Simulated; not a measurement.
## Geometry relaxation of C$_{2}$HF$_{2}$Ge

The run: geometry relaxation of C$_{2}$HF$_{2}$Ge, multiplicity 2, SMILES C#[C][Ge]([F])[F]. Method and program: HF/STO-3G, UHF.

The geometry comes from this level: PBE0-D4/def2-TZVP. Figures and captions count atoms from 1; the log counts them from 0 in places.

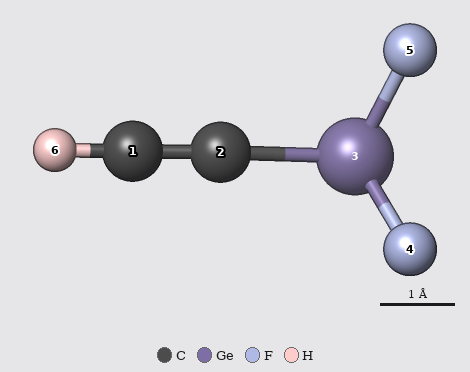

Figure 1. The structure as given in the input (ball-and-stick view, seen at a tilt; atoms are numbered from 1 in the order of the input). Sticks mark near contacts. Bond lengths as drawn: C–C 1.21 Å, C–Ge 1.89 Å, C–H 1.07 Å and F–Ge 1.73 Å.

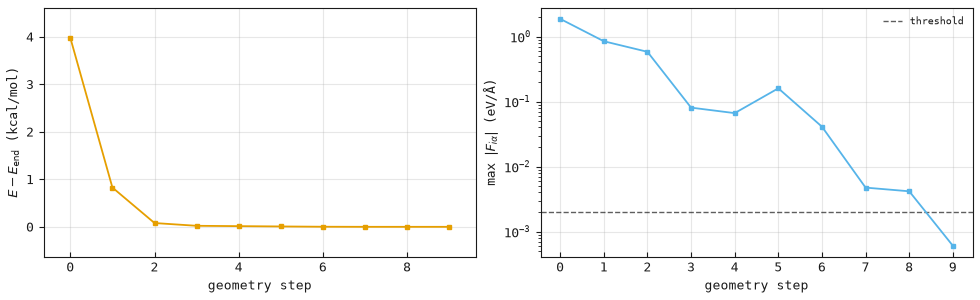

Figure 2. Progress of the relaxation, step by step (the first geometry is step 0 here and step 1 in the log).

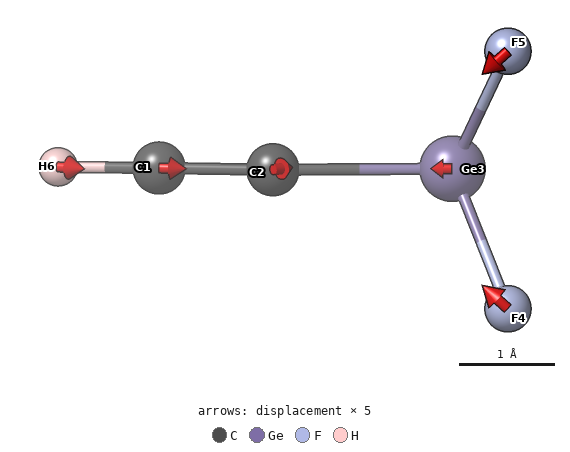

Figure 3. The starting structure with the displacements as red arrows, magnified 5 times (ball-and-stick view, seen at a tilt). The two geometries are laid on each other by the best rigid fit. Over 9 geometry steps the energy falls by 3.98 kcal/mol. The largest force component goes from 1.9 to 0.00061 eV/Å. The largest moves after the best rigid fit, 0.076 Å, are those of F4 and F5. By element the largest moves are F 0.076 Å, H 0.066 Å, C 0.061 Å, Ge 0.048 Å. Distances before and after: C2–Ge3 1.892 → 1.799 Å, Ge3–F4 1.728 → 1.684 Å, C1–C2 1.206 → 1.184 Å. Among the angles that change: C1–C2–Ge3 171.1° → 174.7°. (Atoms are counted from 1 in the order of the input.)

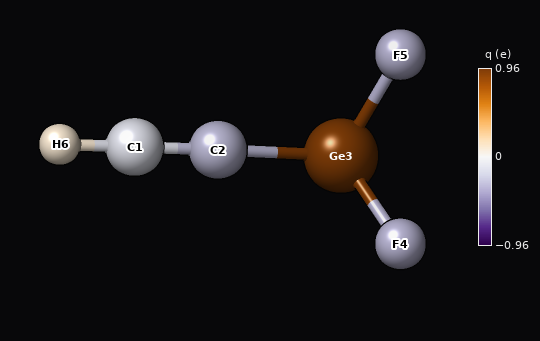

Figure 4. Mulliken charges, as the colour of each atom (ball-and-stick view, seen on its broad side; atoms are numbered from 1 in the order of the input; Mulliken charges depend strongly on the basis). By element: C −0.29 to −0.11, Ge +0.91, F −0.31 and H +0.10 e.

These pictures come from the run below.

### Input
```yaml
crystal:
  periodic: [false, false, false]
  atoms:
    - {symbol: C, position_ang: [-0.190100, 0.518400, 1.692900]}
    - {symbol: C, position_ang: [-0.131400, 0.204200, 0.530300]}
    - {symbol: Ge, position_ang: [-0.289600, -0.139700, -1.323100]}
    - {symbol: F, position_ang: [-0.276600, -1.850600, -1.565100]}
    - {symbol: F, position_ang: [1.142900, 0.424100, -2.108200]}
    - {symbol: H, position_ang: [-0.213200, 0.779700, 2.727000]}
basis:
  gaussian: {orbitals: STO-3G}
magnetization: {spin_polarized: true, initial_magnetization: 1}
hamiltonian: {xc: hf}
relax: {f_tol: 0.002}
output: {orbitals: {seedname: orbitals}}
```

Launched with:
```bash
dft run input.yaml --threads 1 --pin off --max-ram 3480MiB --events-out events.jsonl --progress --plain --runs-dir runs
```

### Output
```
The last accepted step is kept in runs//last_step.txt (removed where the run ends without a failure and the disk answers)
Functional definition: HF
  name "HF"
  exchange = exact_x
  correlation = 0
506 factors; integrals over basis functions are off by at most 1.3e-5 eV
mean field evaluation 1: about -63212.3548 eV, gradient 1.7e1 eV
mean field evaluation 2: about -63212.3952 eV, gradient 1.7e1 eV
mean field evaluation 4: about -63215.5556 eV, gradient 2.3e0 eV
mean field evaluation 8: about -63215.6367 eV, gradient 2.1e-1 eV
mean field evaluation 16: about -63215.6788 eV, gradient 3.3e-2 eV
mean field evaluation 32: about -63215.4412 eV, gradient 1.9e0 eV
mean field evaluation 64: about -63215.5830 eV, gradient 2.1e-1 eV
mean field -63215.67892757 eV, -2323.1333514621 hartree, gradient 1.3e-5 eV, S^2 0.941815; 1 other end points of the search recorded, 0 dependent functions left out
the calculation of the forces begins
reference -63215.67892757 eV, -2323.1333514621 hartree; 32, 31 occupied and 7, 8 virtual orbitals, 506 factors
relax step   1: F+E_penalty+E_count = -63215.67892757 eV  Δ(F+E_penalty+E_count) = +0.000e0 eV  max|allowed force component| = 1.876e0 eV/Å  Δτ_max = 0.0000 Å  (138 SCF iters, accepted)
these checks for a lower state are left out or cut short: starts, cluster_reference, orbital_swaps, neighbouring_geometries, increment
506 factors; integrals over basis functions are off by at most 1.3e-5 eV
mean field -63215.81562143 eV, -2323.1383748686 hartree, gradient 1.3e-5 eV, S^2 0.855270; 0 other end points of the search recorded, 0 dependent functions left out
the calculation of the forces begins
reference -63215.81562143 eV, -2323.1383748686 hartree; 32, 31 occupied and 7, 8 virtual orbitals, 506 factors
relax step   2: F+E_penalty+E_count = -63215.81562143 eV  Δ(F+E_penalty+E_count) = -1.367e-1 eV  max|allowed force component| = 8.486e-1 eV/Å  Δτ_max = 0.0624 Å  (51 SCF iters, accepted)
these checks for a lower state are left out or cut short: starts, cluster_reference, orbital_swaps, neighbouring_geometries, increment
506 factors; integrals over basis functions are off by at most 1.2e-5 eV
mean field -63215.84801976 eV, -2323.1395654855 hartree, gradient 1.6e-5 eV, S^2 0.837657; 0 other end points of the search recorded, 0 dependent functions left out
the calculation of the forces begins
reference -63215.84801976 eV, -2323.1395654855 hartree; 32, 31 occupied and 7, 8 virtual orbitals, 506 factors
relax step   3: F+E_penalty+E_count = -63215.84801976 eV  Δ(F+E_penalty+E_count) = -3.240e-2 eV  max|allowed force component| = 5.836e-1 eV/Å  Δτ_max = 0.0467 Å  (54 SCF iters, accepted)
these checks for a lower state are left out or cut short: starts, cluster_reference, orbital_swaps, neighbouring_geometries, increment
506 factors; integrals over basis functions are off by at most 1.2e-5 eV
mean field evaluation 96: about -63215.8505 eV, gradient 5.1e-4 eV
mean field -63215.85054125 eV, -2323.1396581483 hartree, gradient 2.8e-5 eV, S^2 0.856006; 0 other end points of the search recorded, 0 dependent functions left out
the calculation of the forces begins
reference -63215.85054125 eV, -2323.1396581483 hartree; 32, 31 occupied and 7, 8 virtual orbitals, 506 factors
relax step   4: F+E_penalty+E_count = -63215.85054125 eV  Δ(F+E_penalty+E_count) = -2.521e-3 eV  max|allowed force component| = 8.080e-2 eV/Å  Δτ_max = 0.0084 Å  (46 SCF iters, accepted)
these checks for a lower state are left out or cut short: starts, cluster_reference, orbital_swaps, neighbouring_geometries, increment
506 factors; integrals over basis functions are off by at most 1.2e-5 eV
mean field -63215.85085269 eV, -2323.1396695937 hartree, gradient 2.7e-5 eV, S^2 0.856686; 0 other end points of the search recorded, 0 dependent functions left out
the calculation of the forces begins
reference -63215.85085269 eV, -2323.1396695937 hartree; 32, 31 occupied and 7, 8 virtual orbitals, 506 factors
relax step   5: F+E_penalty+E_count = -63215.85085269 eV  Δ(F+E_penalty+E_count) = -3.114e-4 eV  max|allowed force component| = 6.648e-2 eV/Å  Δτ_max = 0.0038 Å  (47 SCF iters, accepted)
these checks for a lower state are left out or cut short: starts, cluster_reference, orbital_swaps, neighbouring_geometries, increment
506 factors; integrals over basis functions are off by at most 1.2e-5 eV
mean field -63215.85114483 eV, -2323.1396803295 hartree, gradient 2.6e-5 eV, S^2 0.851945; 0 other end points of the search recorded, 0 dependent functions left out
the calculation of the forces begins
reference -63215.85114483 eV, -2323.1396803295 hartree; 32, 31 occupied and 7, 8 virtual orbitals, 506 factors
relax step   6: F+E_penalty+E_count = -63215.85114483 eV  Δ(F+E_penalty+E_count) = -2.921e-4 eV  max|allowed force component| = 1.601e-1 eV/Å  Δτ_max = 0.0108 Å  (46 SCF iters, accepted)
these checks for a lower state are left out or cut short: starts, cluster_reference, orbital_swaps, neighbouring_geometries, increment
506 factors; integrals over basis functions are off by at most 1.2e-5 eV
mean field -63215.85140095 eV, -2323.1396897417 hartree, gradient 1.6e-5 eV, S^2 0.846565; 0 other end points of the search recorded, 0 dependent functions left out
the calculation of the forces begins
reference -63215.85140095 eV, -2323.1396897417 hartree; 32, 31 occupied and 7, 8 virtual orbitals, 506 factors
relax step   7: F+E_penalty+E_count = -63215.85140095 eV  Δ(F+E_penalty+E_count) = -2.561e-4 eV  max|allowed force component| = 4.109e-2 eV/Å  Δτ_max = 0.0074 Å  (47 SCF iters, accepted)
these checks for a lower state are left out or cut short: starts, cluster_reference, orbital_swaps, neighbouring_geometries, increment
506 factors; integrals over basis functions are off by at most 1.2e-5 eV
mean field -63215.85148047 eV, -2323.1396926642 hartree, gradient 1.9e-5 eV, S^2 0.848401; 0 other end points of the search recorded, 0 dependent functions left out
the calculation of the forces begins
reference -63215.85148047 eV, -2323.1396926642 hartree; 32, 31 occupied and 7, 8 virtual orbitals, 506 factors
relax step   8: F+E_penalty+E_count = -63215.85148047 eV  Δ(F+E_penalty+E_count) = -7.952e-5 eV  max|allowed force component| = 4.751e-3 eV/Å  Δτ_max = 0.0021 Å  (48 SCF iters, accepted)
these checks for a lower state are left out or cut short: starts, cluster_reference, orbital_swaps, neighbouring_geometries, increment
506 factors; integrals over basis functions are off by at most 1.2e-5 eV
mean field evaluation 128: about -63215.7960 eV, gradient 1.6e-1 eV
mean field -63215.85148432 eV, -2323.1396928056 hartree, gradient 1.9e-5 eV, S^2 0.848530; 0 other end points of the search recorded, 0 dependent functions left out
the calculation of the forces begins
reference -63215.85148432 eV, -2323.1396928056 hartree; 32, 31 occupied and 7, 8 virtual orbitals, 506 factors
relax step   9: F+E_penalty+E_count = -63215.85148432 eV  Δ(F+E_penalty+E_count) = -3.846e-6 eV  max|allowed force component| = 4.170e-3 eV/Å  Δτ_max = 0.0012 Å  (48 SCF iters, accepted)
these checks for a lower state are left out or cut short: starts, cluster_reference, orbital_swaps, neighbouring_geometries, increment
506 factors; integrals over basis functions are off by at most 1.2e-5 eV
mean field -63215.85148519 eV, -2323.1396928377 hartree, gradient 1.8e-5 eV, S^2 0.848608; 0 other end points of the search recorded, 0 dependent functions left out
the calculation of the forces begins
reference -63215.85148519 eV, -2323.1396928377 hartree; 32, 31 occupied and 7, 8 virtual orbitals, 506 factors
relax step  10: F+E_penalty+E_count = -63215.85148519 eV  Δ(F+E_penalty+E_count) = -8.747e-7 eV  max|allowed force component| = 6.064e-4 eV/Å  Δτ_max = 0.0002 Å  (48 SCF iters, accepted)
506 factors; integrals over basis functions are off by at most 1.2e-5 eV
mean field evaluation 160: about -63215.8549 eV, gradient 5.5e-2 eV
mean field evaluation 192: about -63215.8468 eV, gradient 1.7e-1 eV
mean field -63215.85148519 eV, -2323.1396928377 hartree, gradient 1.8e-5 eV, S^2 0.848608; 1 other end points of the search recorded, 0 dependent functions left out
the calculation of the forces begins
reference -63215.85148519 eV, -2323.1396928377 hartree; 32, 31 occupied and 7, 8 virtual orbitals, 506 factors
Total energy: -63215.85148519 eV, -2323.1396928377 hartree
Atom 0 at    -0.181309     0.499174     1.635405 Å, force     0.000111    -0.000110    -0.000146 eV/Å
Atom 1 at    -0.167322     0.215867     0.485405 Å, force    -0.000172     0.000168     0.000121 eV/Å
Atom 2 at    -0.288265    -0.129315    -1.276406 Å, force     0.000094     0.000053     0.000606 eV/Å
Atom 3 at    -0.249702    -1.795026    -1.520274 Å, force     0.000133     0.000131    -0.000247 eV/Å
Atom 4 at     1.116563     0.394402    -2.043041 Å, force    -0.000094    -0.000240    -0.000135 eV/Å
Atom 5 at    -0.187965     0.750997     2.672709 Å, force    -0.000072    -0.000002    -0.000199 eV/Å
Dipole moment:    -0.306917     0.215453     0.100207 e Å
```

### Trajectory as extended XYZ (Å, eV, eV/Å), 10 frames, from step=1 to step=10
```
6
Properties=species:S:1:pos:R:3:forces:R:3 step=1 energy=-63215.67893
C    -0.1901    0.5184    1.6929    0.1671  -0.5522  -1.8760
C    -0.1314    0.2042    0.5303   -0.2825   0.2115   0.1495
Ge   -0.2896   -0.1397   -1.3231    1.1394  -0.4983   0.8782
F    -0.2766   -1.8506   -1.5651    0.0830   1.3523   0.1893
F     1.1429    0.4241   -2.1082   -1.0918  -0.5276   0.6389
H    -0.2132    0.7797    2.7270   -0.0152   0.0143   0.0202
6
Properties=species:S:1:pos:R:3:forces:R:3 step=2 energy=-63215.81562
C    -0.1850    0.5038    1.6450    0.1379  -0.1507  -0.2706
C    -0.1435    0.2038    0.4971   -0.3296   0.1259  -0.3340
Ge   -0.3071   -0.1239   -1.3026    0.8486  -0.4222   0.4437
F    -0.2572   -1.8140   -1.5183   -0.0460   0.6570  -0.0133
F     1.1299    0.4088   -2.0491   -0.5922  -0.2166   0.1958
H    -0.1952    0.7577    2.6819   -0.0187   0.0066  -0.0215
6
Properties=species:S:1:pos:R:3:forces:R:3 step=3 energy=-63215.84802
C    -0.1864    0.5026    1.6363    0.0862   0.0855   0.5836
C    -0.1464    0.2052    0.4953   -0.0512  -0.1061  -0.5782
Ge   -0.2788   -0.1328   -1.2665   -0.0653   0.0323  -0.0349
F    -0.2584   -1.7953   -1.5300    0.0368  -0.0064   0.0147
F     1.1108    0.3988   -2.0539    0.0256  -0.0245   0.0191
H    -0.1988    0.7577    2.6726   -0.0321   0.0190  -0.0043
6
Properties=species:S:1:pos:R:3:forces:R:3 step=4 energy=-63215.85054
C    -0.1854    0.5022    1.6372    0.0808  -0.0482   0.0093
C    -0.1512    0.2069    0.4898   -0.0766   0.0448  -0.0128
Ge   -0.2848   -0.1304   -1.2718   -0.0036   0.0053   0.0131
F    -0.2538   -1.7939   -1.5263    0.0047  -0.0215  -0.0050
F     1.1124    0.3955   -2.0490    0.0197   0.0025  -0.0107
H    -0.1951    0.7557    2.6739   -0.0251   0.0171   0.0061
6
Properties=species:S:1:pos:R:3:forces:R:3 step=5 energy=-63215.85085
C    -0.1847    0.5017    1.6370    0.0665  -0.0488  -0.0308
C    -0.1544    0.2086    0.4887   -0.0642   0.0497   0.0404
Ge   -0.2860   -0.1298   -1.2726    0.0104  -0.0062   0.0016
F    -0.2526   -1.7940   -1.5254   -0.0005  -0.0103  -0.0025
F     1.1133    0.3948   -2.0480    0.0081   0.0035  -0.0058
H    -0.1937    0.7549    2.6740   -0.0204   0.0121  -0.0028
6
Properties=species:S:1:pos:R:3:forces:R:3 step=6 energy=-63215.85115
C    -0.1830    0.5002    1.6353    0.0305  -0.0573  -0.1601
C    -0.1635    0.2135    0.4857   -0.0270   0.0288   0.0502
Ge   -0.2877   -0.1293   -1.2747   -0.0073   0.0028  -0.0072
F    -0.2507   -1.7943   -1.5199    0.0009  -0.0185  -0.0086
F     1.1155    0.3951   -2.0426    0.0146   0.0035  -0.0139
H    -0.1886    0.7508    2.6700   -0.0118   0.0407   0.1395
6
Properties=species:S:1:pos:R:3:forces:R:3 step=7 energy=-63215.85140
C    -0.1820    0.4997    1.6358    0.0019   0.0008   0.0084
C    -0.1697    0.2174    0.4857    0.0030  -0.0087  -0.0288
Ge   -0.2888   -0.1293   -1.2779   -0.0195   0.0219   0.0411
F    -0.2479   -1.7941   -1.5207   -0.0053  -0.0293   0.0006
F     1.1165    0.3923   -2.0427    0.0230   0.0159  -0.0102
H    -0.1861    0.7501    2.6737   -0.0032  -0.0007  -0.0111
6
Properties=species:S:1:pos:R:3:forces:R:3 step=8 energy=-63215.85148
C    -0.1818    0.4995    1.6353    0.0031  -0.0020  -0.0003
C    -0.1682    0.2164    0.4853    0.0026  -0.0019  -0.0014
Ge   -0.2881   -0.1295   -1.2765   -0.0048   0.0028  -0.0004
F    -0.2496   -1.7952   -1.5202    0.0016   0.0008   0.0011
F     1.1168    0.3944   -2.0430    0.0003  -0.0013   0.0016
H    -0.1871    0.7505    2.6728   -0.0028   0.0016  -0.0005
6
Properties=species:S:1:pos:R:3:forces:R:3 step=9 energy=-63215.85148
C    -0.1812    0.4991    1.6354   -0.0004   0.0002  -0.0003
C    -0.1672    0.2158    0.4855   -0.0017   0.0006  -0.0022
Ge   -0.2884   -0.1292   -1.2765    0.0042  -0.0020   0.0024
F    -0.2496   -1.7950   -1.5203   -0.0009   0.0014  -0.0005
F     1.1166    0.3943   -2.0430   -0.0017   0.0001  -0.0002
H    -0.1881    0.7511    2.6727    0.0005  -0.0002   0.0007
6
Properties=species:S:1:pos:R:3:forces:R:3 step=10 energy=-63215.85148
C    -0.1813    0.4992    1.6354    0.0001  -0.0001  -0.0001
C    -0.1673    0.2159    0.4854   -0.0002   0.0002   0.0001
Ge   -0.2883   -0.1293   -1.2764    0.0001   0.0001   0.0006
F    -0.2497   -1.7950   -1.5203    0.0001   0.0001  -0.0002
F     1.1166    0.3944   -2.0430   -0.0001  -0.0002  -0.0001
H    -0.1880    0.7510    2.6727   -0.0001   0.0000  -0.0002
```

### Summary

- outcome: converged
- total energy: −2323.139693 hartree
- basis functions: 39
- largest force: 0.001 eV/Å
- ⟨S²⟩: 0.849
- SCF solution under orbital rotations: stable
- HOMO (either spin): −6.89 eV
- LUMO (either spin): 4.15 eV
- dipole moment: 1.86 D
- hardware: 1 thread of Arm Neoverse V2, 24 GiB of memory available, shared host
- wall time: 14 s
- peak memory: 0.12 GiB

### Remarks

⟨S²⟩ is 0.85 against 0.75 for a pure state: the solution is spin-contaminated.
